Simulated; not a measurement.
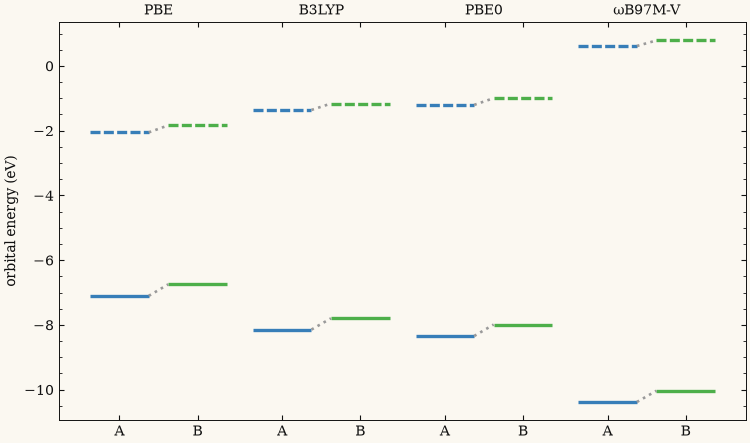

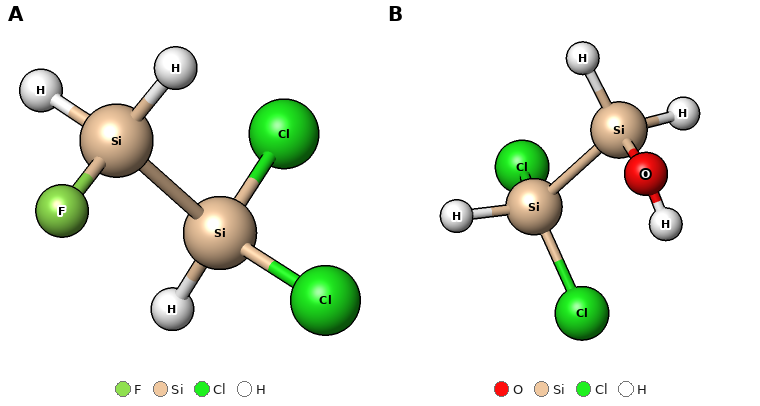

One change: A, Si₂H₃Cl₂F (SMILES F[SiH2][SiH](Cl)Cl), becomes B, Si₂H₄OCl₂ (SMILES O[SiH2][SiH](Cl)Cl). F on Si is replaced by OH. HOMO (solid) and LUMO (dashed) computed in def2-TZVPP at PBE0-D4/def2-TZVP geometries, both minima by their frequencies, gas phase. Empty levels above zero depend strongly on the basis.

### What does the change do to HOMO and LUMO?

PBE: the HOMO rises by 0.36 eV, the LUMO rises by 0.22 eV, and the separation goes from 5.05 to 4.91 eV. B3LYP: the HOMO rises by 0.35 eV, the LUMO rises by 0.20 eV, and the separation goes from 6.78 to 6.64 eV. PBE0: the HOMO rises by 0.35 eV, the LUMO rises by 0.21 eV, and the separation goes from 7.14 to 6.99 eV. ωB97M-V: the HOMO rises by 0.35 eV, the LUMO rises by 0.17 eV, and the separation goes from 11.00 to 10.82 eV.

### Do the functionals agree on the effect?

They agree on the direction for both levels; the HOMO shift lies between 0.35 and 0.36 eV and the LUMO shift between 0.17 and 0.22 eV, while the separations themselves differ by up to 5.9 eV between functionals.

Caveats: one conformer of each flexible molecule.
